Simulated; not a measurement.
# CH$_{7}$ClSi: geometry relaxation

- system: CH$_{7}$ClSi
- method: RKS r2SCAN/6-31G*

The input holds or restrains some coordinates. It belongs to a series of runs on one base structure; here: pulled along the bonds that form and break, towards end A. Figures and captions count atoms from 1; the log counts them from 0 in places.

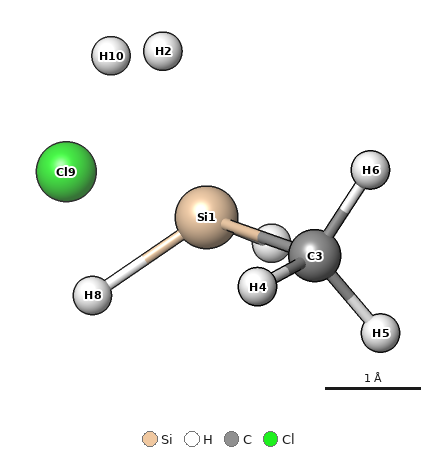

**Figure 1.** The input geometry (ball-and-stick view, seen at a tilt; atoms are numbered from 1 in the order of the input).

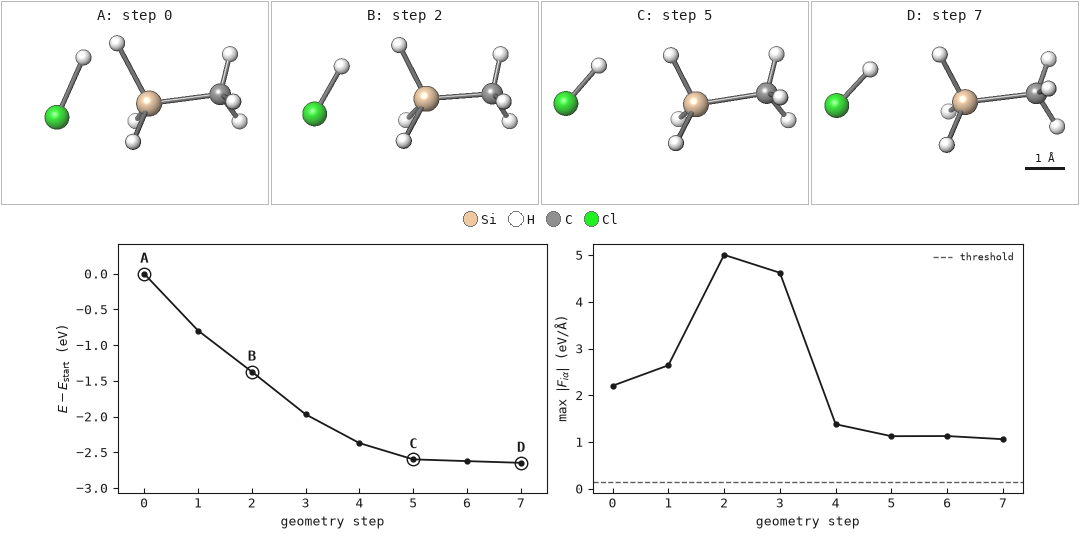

**Figure 2.** Frames of the restrained relaxation (ball-and-stick view, seen at a tilt) above the curves, on which the letters mark them (the first geometry is step 0 here and step 1 in the log).

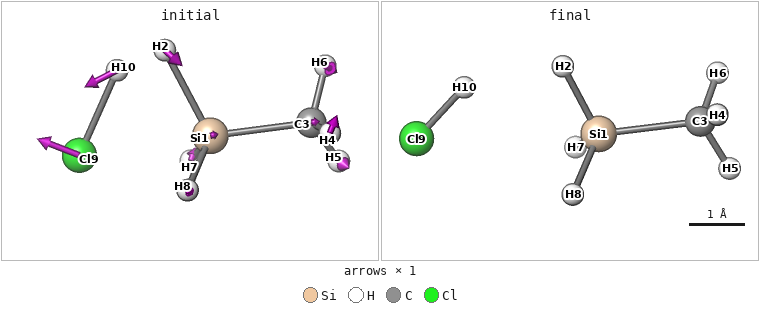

**Figure 3.** Before (left) and after (right) the restrained relaxation, at one scale (ball-and-stick view, seen at a tilt). The pink arrows give the displacements, at true length. Over 7 geometry steps the energy falls by 2.647 eV. Largest force component: 2.2 eV/Å at the start, 1.1 eV/Å at the end. The atom that moves furthest after the best rigid fit is Cl9 (0.84 Å). Largest moves by element: Cl 0.84 Å, H 0.68 Å, C 0.17 Å, Si 0.16 Å. Among the contacts that change: Cl9–H10 1.746 → 1.333 Å, Si1–H2 1.810 → 1.476 Å, Si1–H7 1.459 → 1.486 Å, C3–H4 1.110 → 1.096 Å. New bonds form: Cl9–H10 (1.75 → 1.33 Å). Among the angles that change: C3–Si1–H8 109.5° → 111.7°. (Atoms are counted from 1 in the order of the input.)

The input that produced these results follows, with the program's output.

The input
```yaml
crystal:
  periodic: [false, false, false]
  atoms:
    - { symbol: Si, position_ang: [0.0, 0.0, 0.0] }
    - { symbol: H, position_ang: [0.0, 0.0, 1.81] }
    - { symbol: C, position_ang: [1.7634, 0.0, -0.6227] }
    - { symbol: H, position_ang: [2.1111, -1.0463, -0.7509] }
    - { symbol: H, position_ang: [1.8119, 0.5276, -1.5981] }
    - { symbol: H, position_ang: [2.4154, 0.5187, 0.1108] }
    - { symbol: H, position_ang: [-0.6877, 1.1914, -0.4862] }
    - { symbol: H, position_ang: [-0.6877, -1.1914, -0.4862] }
    - { symbol: Cl, position_ang: [-2.306, 0.0, 0.7662] }
    - { symbol: H, position_ang: [-0.9541, 0.0, 1.8716] }
basis:
  gaussian: { orbitals: "6-31G*" }
hamiltonian:
  xc: r2scan
relax:
  f_tol: 0.15
  max_steps: 25
  restrain:
    - { distance: [0, 8], at: 3.33, k: 30.0 }
    - { distance: [9, 1], at: 1.86, k: 30.0 }
    - { distance: [0, 1], at: 1.46, k: 30.0 }
    - { distance: [9, 8], at: 1.37, k: 30.0 }
```

Run as:
```bash
dft run input.yaml --threads 1 --pin off --max-ram 2048MiB --backend cpu --events-out ev --progress --plain --runs-dir out
```

Log
```
The last accepted step is kept in [file] (removed where the run ends without a failure and the disk answers)
Engine: dft, x86_64-unknown-linux-gnu
Functional definition: r2SCAN
  parameter k0 = 0.174
  parameter k1 = 0.065
  parameter a1 = 4.9479
  exchange = r2scan_x(k0 = k0, k1 = k1, a1 = a1)
  correlation = r2scan_c
920 factors; their error is unknown
mean field evaluation 1: about -21540.4831 eV, gradient 4.4e1 eV
mean field evaluation 2: about -21533.9020 eV, gradient 6.1e1 eV
mean field evaluation 4: about -21545.2103 eV, gradient 2.4e0 eV
mean field evaluation 8: about -21545.2280 eV, gradient 3.8e-2 eV
mean field evaluation 16: about -21545.1674 eV, gradient 3.9e-5 eV
mean field -21545.16741885 eV, -791.7702988039 hartree, gradient 3.9e-5 eV, S^2 0.000000; 0 other end points of the search recorded, 0 dependent functions left out
the calculation of the forces begins
reference -21545.16742698 eV, -791.7702991025 hartree; 22, 22 occupied and 45, 45 virtual orbitals, 920 factors
relax step   1: F+E_penalty+E_count = -21545.16741885 eV  Δ(F+E_penalty+E_count) = +0.000e0 eV  max|allowed force component| = 2.204e0 eV/Å  E_restraint = 28.36847214 eV  max|allowed force component, restraints' pulls added| = 3.616e1 eV/Å  Δτ_max = 0.0000 Å  (26 SCF iters, accepted)
  distance Si 0 - Cl 8 = 2.4300 Å
  distance H 9 - H 1 = 0.9561 Å
  distance Si 0 - H 1 = 1.8100 Å
  distance H 9 - Cl 8 = 1.7463 Å
these checks for a lower state are left out or cut short: starts, cluster_reference, orbital_swaps, neighbouring_geometries, increment
920 factors; their error is unknown
mean field -21545.96183934 eV, -791.7994932182 hartree, gradient 1.9e-5 eV, S^2 0.000000; 0 other end points of the search recorded, 0 dependent functions left out
the calculation of the forces begins
reference -21545.96184764 eV, -791.7994935233 hartree; 22, 22 occupied and 45, 45 virtual orbitals, 920 factors
relax step   2: F+E_penalty+E_count = -21545.96183934 eV  Δ(F+E_penalty+E_count) = -7.944e-1 eV  max|allowed force component| = 2.641e0 eV/Å  E_restraint = 12.54302370 eV  max|allowed force component, restraints' pulls added| = 2.457e1 eV/Å  Δτ_max = 0.1949 Å  (33 SCF iters, accepted)
  distance Si 0 - Cl 8 = 2.7005 Å
  distance H 9 - H 1 = 1.2934 Å
  distance Si 0 - H 1 = 1.7107 Å
  distance H 9 - Cl 8 = 1.6067 Å
these checks for a lower state are left out or cut short: starts, cluster_reference, orbital_swaps, neighbouring_geometries, increment
920 factors; their error is unknown
mean field evaluation 32: about -21546.5384 eV, gradient 1.5e-5 eV
mean field -21546.53841515 eV, -791.8206819883 hartree, gradient 1.5e-5 eV, S^2 0.000000; 0 other end points of the search recorded, 0 dependent functions left out
the calculation of the forces begins
reference -21546.53842367 eV, -791.8206823014 hartree; 22, 22 occupied and 45, 45 virtual orbitals, 920 factors
relax step   3: F+E_penalty+E_count = -21546.53841515 eV  Δ(F+E_penalty+E_count) = -5.766e-1 eV  max|allowed force component| = 5.005e0 eV/Å  E_restraint = 3.64480568 eV  max|allowed force component, restraints' pulls added| = 1.224e1 eV/Å  Δτ_max = 0.1949 Å  (33 SCF iters, accepted)
  distance Si 0 - Cl 8 = 2.9415 Å
  distance H 9 - H 1 = 1.6045 Å
  distance Si 0 - H 1 = 1.5970 Å
  distance H 9 - Cl 8 = 1.4596 Å
these checks for a lower state are left out or cut short: starts, cluster_reference, orbital_swaps, neighbouring_geometries, increment
920 factors; their error is unknown
mean field -21547.13518427 eV, -791.8426128492 hartree, gradient 8.5e-6 eV, S^2 0.000000; 0 other end points of the search recorded, 0 dependent functions left out
the calculation of the forces begins
reference -21547.13519296 eV, -791.8426131684 hartree; 22, 22 occupied and 45, 45 virtual orbitals, 920 factors
relax step   4: F+E_penalty+E_count = -21547.13518427 eV  Δ(F+E_penalty+E_count) = -5.968e-1 eV  max|allowed force component| = 4.622e0 eV/Å  E_restraint = 0.48028253 eV  max|allowed force component, restraints' pulls added| = 3.849e0 eV/Å  Δτ_max = 0.1948 Å  (26 SCF iters, accepted)
  distance Si 0 - Cl 8 = 3.1610 Å
  distance H 9 - H 1 = 1.8199 Å
  distance Si 0 - H 1 = 1.5029 Å
  distance H 9 - Cl 8 = 1.3692 Å
these checks for a lower state are left out or cut short: starts, cluster_reference, orbital_swaps, neighbouring_geometries, increment
920 factors; their error is unknown
mean field -21547.53784822 eV, -791.8574104762 hartree, gradient 1.0e-5 eV, S^2 0.000000; 0 other end points of the search recorded, 0 dependent functions left out
the calculation of the forces begins
reference -21547.53785703 eV, -791.8574108001 hartree; 22, 22 occupied and 45, 45 virtual orbitals, 920 factors
relax step   5: F+E_penalty+E_count = -21547.53784822 eV  Δ(F+E_penalty+E_count) = -4.027e-1 eV  max|allowed force component| = 1.381e0 eV/Å  E_restraint = 0.02455181 eV  max|allowed force component, restraints' pulls added| = 1.364e0 eV/Å  Δτ_max = 0.1949 Å  (26 SCF iters, accepted)
  distance Si 0 - Cl 8 = 3.3057 Å
  distance H 9 - H 1 = 1.8613 Å
  distance Si 0 - H 1 = 1.4860 Å
  distance H 9 - Cl 8 = 1.3509 Å
these checks for a lower state are left out or cut short: starts, cluster_reference, orbital_swaps, neighbouring_geometries, increment
920 factors; their error is unknown
mean field -21547.76571302 eV, -791.8657843533 hartree, gradient 1.8e-5 eV, S^2 0.000000; 0 other end points of the search recorded, 0 dependent functions left out
the calculation of the forces begins
reference -21547.76572195 eV, -791.8657846813 hartree; 22, 22 occupied and 45, 45 virtual orbitals, 920 factors
relax step   6: F+E_penalty+E_count = -21547.76571302 eV  Δ(F+E_penalty+E_count) = -2.279e-1 eV  max|allowed force component| = 1.125e0 eV/Å  E_restraint = 0.09210456 eV  max|allowed force component, restraints' pulls added| = 2.114e0 eV/Å  Δτ_max = 0.1803 Å  (27 SCF iters, accepted)
  distance Si 0 - Cl 8 = 3.3882 Å
  distance H 9 - H 1 = 1.8986 Å
  distance Si 0 - H 1 = 1.4683 Å
  distance H 9 - Cl 8 = 1.3355 Å
these checks for a lower state are left out or cut short: starts, cluster_reference, orbital_swaps, neighbouring_geometries, increment
920 factors; their error is unknown
mean field -21547.79019669 eV, -791.8666841115 hartree, gradient 2.5e-5 eV, S^2 0.000000; 0 other end points of the search recorded, 0 dependent functions left out
the calculation of the forces begins
reference -21547.79020562 eV, -791.8666844397 hartree; 22, 22 occupied and 45, 45 virtual orbitals, 920 factors
relax step   7: F+E_penalty+E_count = -21547.79019669 eV  Δ(F+E_penalty+E_count) = -2.448e-2 eV  max|allowed force component| = 1.128e0 eV/Å  E_restraint = 0.02710353 eV  max|allowed force component, restraints' pulls added| = 5.380e-1 eV/Å  Δτ_max = 0.2000 Å  (25 SCF iters, accepted)
  distance Si 0 - Cl 8 = 3.3415 Å
  distance H 9 - H 1 = 1.8592 Å
  distance Si 0 - H 1 = 1.4750 Å
  distance H 9 - Cl 8 = 1.3319 Å
these checks for a lower state are left out or cut short: starts, cluster_reference, orbital_swaps, neighbouring_geometries, increment
920 factors; their error is unknown
mean field evaluation 64: about -21547.8141 eV, gradient 2.0e-1 eV
mean field -21547.81418034 eV, -791.8675654946 hartree, gradient 2.1e-5 eV, S^2 0.000000; 0 other end points of the search recorded, 0 dependent functions left out
the calculation of the forces begins
reference -21547.81418923 eV, -791.8675658212 hartree; 22, 22 occupied and 45, 45 virtual orbitals, 920 factors
relax step   8: F+E_penalty+E_count = -21547.81418034 eV  Δ(F+E_penalty+E_count) = -2.398e-2 eV  max|allowed force component| = 1.060e0 eV/Å  E_restraint = 0.02642068 eV  max|allowed force component, restraints' pulls added| = 3.165e-2 eV/Å  Δτ_max = 0.0943 Å  (26 SCF iters, accepted)
  distance Si 0 - Cl 8 = 3.3414 Å
  distance H 9 - H 1 = 1.8608 Å
  distance Si 0 - H 1 = 1.4758 Å
  distance H 9 - Cl 8 = 1.3328 Å
920 factors; their error is unknown
mean field -21547.81418034 eV, -791.8675654946 hartree, gradient 2.1e-5 eV, S^2 0.000000; 1 other end points of the search recorded, 0 dependent functions left out
the calculation of the forces begins
reference -21547.81418923 eV, -791.8675658212 hartree; 22, 22 occupied and 45, 45 virtual orbitals, 920 factors
Total energy: -21547.81418923 eV, -791.8675658212 hartree
Atom 0 at     0.152948     0.020408    -0.043029 Å, force     0.310187     0.063210    -0.633365 eV/Å
Atom 1 at     0.166364    -0.172926     1.419987 Å, force     0.019074    -0.066880     0.453208 eV/Å
Atom 2 at     1.925764    -0.000003    -0.668371 Å, force    -0.028404     0.000057     0.020937 eV/Å
Atom 3 at     2.385025    -0.981931    -0.509372 Å, force     0.020674    -0.015894    -0.002822 eV/Å
Atom 4 at     1.974675     0.227438    -1.739664 Å, force    -0.008050    -0.006596     0.000531 eV/Å
Atom 5 at     2.528798     0.744353    -0.136652 Å, force     0.031646     0.022994    -0.013275 eV/Å
Atom 6 at    -0.505824     1.323337    -0.318724 Å, force     0.008991     0.009530     0.004940 eV/Å
Atom 7 at    -0.651799    -1.078939    -0.635729 Å, force     0.007695    -0.004930    -0.006186 eV/Å
Atom 8 at    -2.871388     0.020654     1.377706 Å, force     0.698228    -0.100806     0.557282 eV/Å
Atom 9 at    -1.638263    -0.102389     1.868348 Å, force    -1.060041     0.099315    -0.381251 eV/Å
Dipole moment:     0.496998    -0.023881    -0.024006 e Å
```

Trajectory as extended XYZ (Å, eV, eV/Å), 8 frames, from step=1 to step=8
```
10
Properties=species:S:1:pos:R:3:forces:R:3 step=1 energy=-21545.16742
Si    0.0000    0.0000    0.0000   -0.5508   0.0162  -0.6371
H     0.0000    0.0000    1.8100    0.5966  -0.0125  -0.7027
C     1.7634    0.0000   -0.6227    0.7658  -0.2087   0.9567
H     2.1111   -1.0463   -0.7509    0.0351   0.5039   0.0756
H     1.8119    0.5276   -1.5981   -0.1729  -0.1404   0.4359
H     2.4154    0.5187    0.1108    0.1299  -0.1905  -0.5558
H    -0.6877    1.1914   -0.4862    0.8344   0.7794  -0.1969
H    -0.6877   -1.1914   -0.4862    0.8181  -0.7474  -0.2427
Cl   -2.3060    0.0000    0.7662   -2.1015   0.0000   2.2040
H    -0.9541    0.0000    1.8716   -0.3548   0.0002  -1.3370
10
Properties=species:S:1:pos:R:3:forces:R:3 step=2 energy=-21545.96184
Si    0.1141    0.0001    0.0116   -1.9748   0.0047   0.3477
H     0.1451   -0.0001    1.7220    0.0177  -0.0230  -1.5357
C     1.7892   -0.0012   -0.6227    1.3954  -0.0601  -0.2041
H     2.1141   -1.0449   -0.7507    0.3052   0.2922  -0.0046
H     1.8109    0.5269   -1.5951    0.1344  -0.1918   0.3301
H     2.4216    0.5189    0.1079    0.4069  -0.0609  -0.3515
H    -0.6710    1.1897   -0.4835    0.8338  -0.0610   0.3613
H    -0.6712   -1.1894   -0.4839    0.8133   0.0997   0.3093
Cl   -2.4425    0.0000    0.8814   -0.0448   0.0006   2.6410
H    -1.1440    0.0000    1.8275   -1.8872  -0.0005  -1.8937
10
Properties=species:S:1:pos:R:3:forces:R:3 step=3 energy=-21546.53841
Si    0.2286    0.0001    0.0263   -5.0047  -0.0032   0.6913
H     0.2577   -0.0006    1.6230    0.0441  -0.0337  -1.1546
C     1.8191   -0.0013   -0.6337    2.6389   0.0132  -0.9660
H     2.1218   -1.0436   -0.7525    0.5454   0.0785  -0.0979
H     1.8165    0.5255   -1.5957    0.3209  -0.1289   0.0697
H     2.4301    0.5189    0.1035    0.6991   0.0296  -0.2783
H    -0.6596    1.1797   -0.4724    1.0968  -0.5079   0.5745
H    -0.6601   -1.1787   -0.4736    1.0718   0.5524   0.5173
Cl   -2.5507    0.0000    0.9895    0.9783   0.0005   2.2305
H    -1.3370    0.0000    1.8001   -2.3904  -0.0005  -1.5865
10
Properties=species:S:1:pos:R:3:forces:R:3 step=4 energy=-21547.13518
Si    0.2680   -0.0002    0.0152   -4.6217  -0.0013   0.2533
H     0.3053   -0.0025    1.5177   -0.0095  -0.0395   0.0081
C     1.8647   -0.0008   -0.6521    2.0900   0.0124  -0.7234
H     2.1526   -1.0437   -0.7601    0.6405  -0.0397  -0.1632
H     1.8416    0.5230   -1.6049    0.4524  -0.0213  -0.2191
H     2.4626    0.5211    0.0917    0.7446   0.0520  -0.2709
H    -0.6198    1.1570   -0.4494    0.7488  -0.2002   0.3890
H    -0.6214   -1.1541   -0.4532    0.7201   0.2377   0.3312
Cl   -2.6925    0.0000    1.1231    0.9201   0.0003   1.2480
H    -1.4947    0.0002    1.7865   -1.6853  -0.0005  -0.8531
10
Properties=species:S:1:pos:R:3:forces:R:3 step=5 energy=-21547.53785
Si    0.2139   -0.0005   -0.0332   -0.7833  -0.0020   0.8704
H     0.2506   -0.0096    1.4524   -0.0263  -0.0363   0.3595
C     1.8864   -0.0002   -0.6645    1.1386  -0.0096  -0.3350
H     2.2153   -1.0356   -0.7721    0.3683   0.0256  -0.0996
H     1.9050    0.5119   -1.6267    0.3308  -0.0237  -0.1711
H     2.5129    0.5247    0.0609    0.3520   0.0142  -0.2130
H    -0.5522    1.1452   -0.4197   -0.4727   1.0628  -0.2807
H    -0.5590   -1.1361   -0.4340   -0.5081  -1.0303  -0.3475
Cl   -2.8263    0.0003    1.2647    0.9813   0.0001   0.7588
H    -1.5803    0.0000    1.7867   -1.3806  -0.0007  -0.5418
10
Properties=species:S:1:pos:R:3:forces:R:3 step=6 energy=-21547.76571
Si    0.1514    0.0087   -0.1036   -0.5590   0.0246  -0.6655
H     0.1643   -0.0274    1.3643   -0.0302  -0.0358   0.6098
C     1.9360   -0.0019   -0.6574    0.2204   0.0226  -0.3556
H     2.3294   -1.0243   -0.7189   -0.0229   0.0274   0.0210
H     2.0551    0.4620   -1.6472    0.0179  -0.0827   0.0826
H     2.5641    0.5523    0.0483   -0.0086   0.0538   0.0011
H    -0.5957    1.2756   -0.5005    0.3537  -0.5253   0.0981
H    -0.6295   -1.2160   -0.5576    0.3407   0.5149   0.0748
Cl   -2.8688   -0.0038    1.4321    0.8126  -0.0187   0.6114
H    -1.6401   -0.0252    1.9550   -1.1247   0.0191  -0.4777
10
Properties=species:S:1:pos:R:3:forces:R:3 step=7 energy=-21547.79020
Si    0.1525    0.0050   -0.0021    0.4869   0.1048  -1.1277
H     0.2028   -0.1474    1.4642   -0.0235  -0.0460   0.4447
C     1.9157    0.0019   -0.6808    0.0520  -0.0190   0.1536
H     2.3570   -1.0010   -0.5876    0.0135   0.1195  -0.0206
H     1.9871    0.3117   -1.7361   -0.1549  -0.0782   0.2144
H     2.5256    0.6958   -0.0857    0.0550  -0.0507  -0.0953
H    -0.5235    1.2828   -0.3444   -0.0236   0.0351   0.1319
H    -0.6352   -1.1114   -0.5811   -0.0387  -0.0608   0.0799
Cl   -2.8904    0.0152    1.3785    0.7034  -0.0520   0.4762
H    -1.6253   -0.0525    1.7894   -1.0701   0.0474  -0.2570
10
Properties=species:S:1:pos:R:3:forces:R:3 step=8 energy=-21547.81418
Si    0.1529    0.0204   -0.0430    0.3102   0.0632  -0.6334
H     0.1664   -0.1729    1.4200    0.0191  -0.0669   0.4532
C     1.9258    0.0000   -0.6684   -0.0284   0.0001   0.0209
H     2.3850   -0.9819   -0.5094    0.0207  -0.0159  -0.0028
H     1.9747    0.2274   -1.7397   -0.0080  -0.0066   0.0005
H     2.5288    0.7444   -0.1367    0.0316   0.0230  -0.0133
H    -0.5058    1.3233   -0.3187    0.0090   0.0095   0.0049
H    -0.6518   -1.0789   -0.6357    0.0077  -0.0049  -0.0062
Cl   -2.8714    0.0207    1.3777    0.6982  -0.1008   0.5573
H    -1.6383   -0.1024    1.8683   -1.0600   0.0993  -0.3813
```

Summary

| quantity | value |
| --- | --- |
| outcome | converged under the restraints of the input |
| total energy | −21547.8142 eV |
| mean-field energy | −21547.8142 eV |
| largest force (length of the vector) at the end, held atoms and coordinates included | 1.131 eV/Å |
| hardware | 1 thread of AMD EPYC (Zen 5), 32 GiB of memory available, shared host |
| wall time | 16 s |
| peak memory | 0.16 GiB |
